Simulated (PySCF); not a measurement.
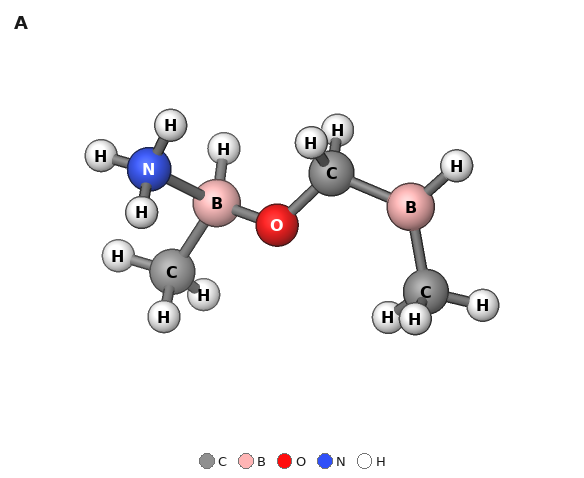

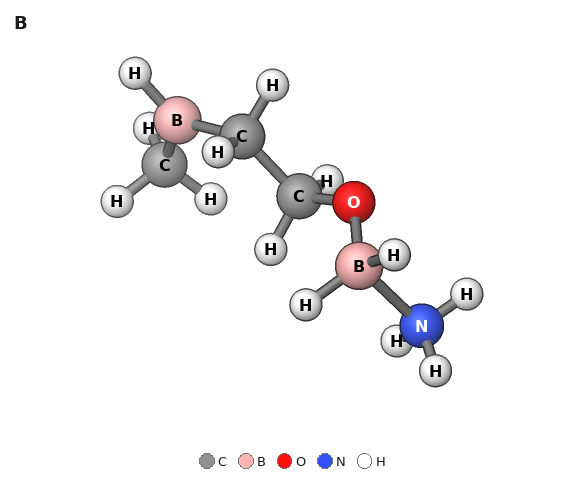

2 stationary structures of one formula. Geometries: GFN2-xTB. Electronic energies: ωB97X-D/def2-SVPD (PySCF 2.14.0), without zero-point energy. No frequency run is at hand to confirm each as a minimum. Each is one conformer, not always the lowest.

### Are they conformers, stereoisomers or constitutional isomers?

They are constitutional isomers of C3H13B2NO: A `CBCO[B@@H-](C)[NH3+]`, B `CBCCO[BH2-][NH3+]`.

### Which structure is the most stable?

A is lowest; B lies 31.1 kJ/mol above it.

The geometry is semi-empirical. Around B such bond lengths and angles can be off by a tenth of an ångström or more and by several degrees, and values that hang on the shape move with them.

Run times: of two timed runs behind this (TDDFT wB97X-D/def2-SVPD; inputs of 20 atoms), the shorter needed 71 s of wall time and the longer 74 s, on one thread of Arm Neoverse V1. The hosts were shared, so the times are rough.
